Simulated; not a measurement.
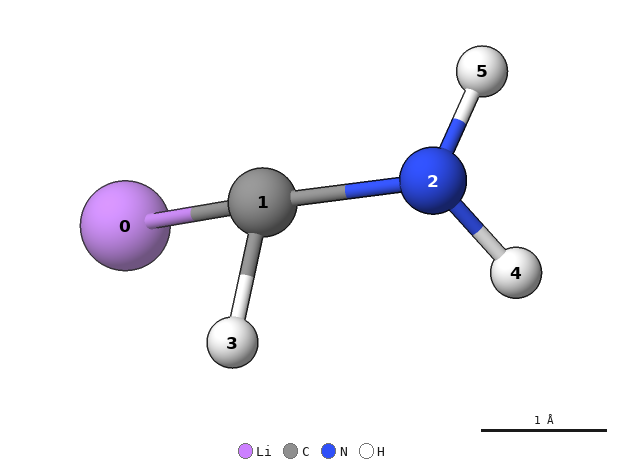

Starting geometry of the run. Atoms are numbered from 0, in the order of the input.

The calculation was set up as follows.

```yaml
crystal:
  periodic: [false, false, false]
  atoms:
    - {symbol: Li, position_ang: [-2.192930, -0.709250, -0.033560]}
    - {symbol: C, position_ang: [-0.331920, -0.490370, 0.251660]}
    - {symbol: N, position_ang: [0.886070, 0.386610, 0.245310]}
    - {symbol: H, position_ang: [-0.163730, -1.162430, -0.693560]}
    - {symbol: H, position_ang: [1.073210, 0.822110, -0.667050]}
    - {symbol: H, position_ang: [0.729300, 1.153340, 0.897200]}
basis:
  gaussian: {orbitals: def2-TZVPD}
total_charge: -1
hamiltonian: {xc: pbe0, dispersion: d4}
relax: {f_tol: 0.005, max_steps: 200}
```

It was started with:

```sh
dft run in.yaml --threads 2 --pin off --events-out ev --progress --plain --max-ram 4352MiB
```

Result (its end):

```
mean field -2775.10605553 eV, -101.9832665061 hartree, gradient 9.0e-6 eV, S^2 0.000000; 5 other end points of the search recorded, 0 dependent functions left out
the calculation of the forces begins
reference -2775.10609874 eV, -101.9832680941 hartree; 10, 10 occupied and 108, 108 virtual orbitals, 671 factors
Total energy: -2775.17703049 eV, -101.9858747880 hartree
Atom 0 at    -2.309746    -0.549745     0.328879 Å, force    -0.000425     0.000105     0.000047 eV/Å
Atom 1 at    -0.236764    -0.574954     0.016589 Å, force    -0.002903    -0.004455    -0.000252 eV/Å
Atom 2 at     0.659445     0.434284     0.178155 Å, force     0.002714     0.003438     0.000398 eV/Å
Atom 3 at     0.084953    -1.163588    -0.860700 Å, force    -0.000244     0.000139    -0.000080 eV/Å
Atom 4 at     1.342256     0.701619    -0.516469 Å, force     0.001103     0.000466    -0.000485 eV/Å
Atom 5 at     0.459856     1.152393     0.853545 Å, force    -0.000244     0.000307     0.000373 eV/Å
Dipole moment:     3.185853     0.290412     0.116509 e Å
```

Timing: the PBE0-D4/def2-TZVPD relaxation behind this (6 atoms in its input) took 24 s (wall time) on 2 threads of Arm Neoverse V2. The host was shared with other jobs. The program was a development build.
